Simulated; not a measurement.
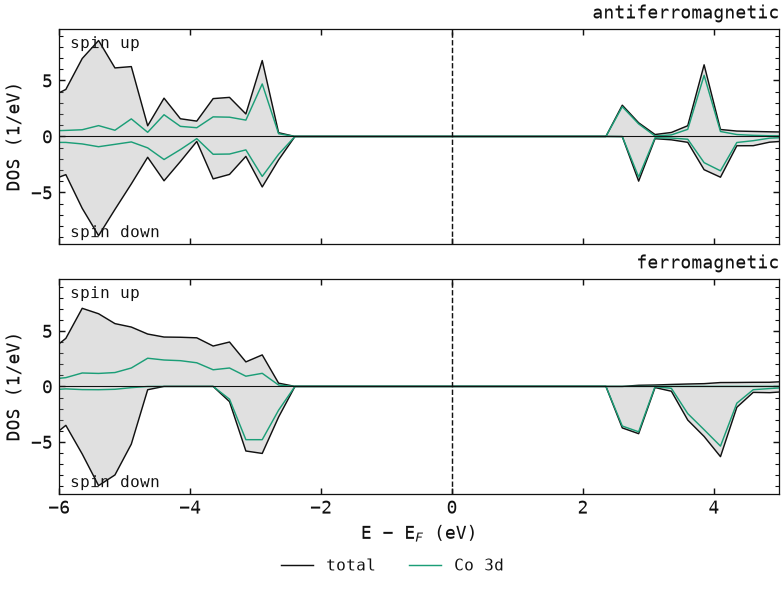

Spin-resolved densities of states of NaCoF$_{3}$, space group P1, 10 atoms in the cell, in two magnetic states on the same cell (spin down negative; each from its own Fermi level). DFT with r2SCAN, PAW plane waves, Ueff = 4.23 eV on Co d, spin-polarised, 6×4×3 k mesh, 500 eV cutoff, Fermi-Dirac smearing of 0.1 eV.

Question: How does the magnetic order change the electronic structure?

Answer: Antiferromagnetic: net moment 0.0 μB, local moments 6.0 μB in all, gap 5.27 eV; ferromagnetic: net moment 6.0 μB, local moments 6.1 μB in all, gap 5.21 eV.

Question: Which of these states is lowest in energy?

Answer: The two lowest lie within 2 meV an atom, the antiferromagnetic one lower, which is too close to call at this level.

The structure was built from a prototype or by substitution, so it need not be a known phase.

Cost: of two timed runs behind this (inputs of 10 atoms), the shorter needed 1.8 min of wall time and the longer 1.9 min, on 2 threads (processor not recorded). The program was a development build.
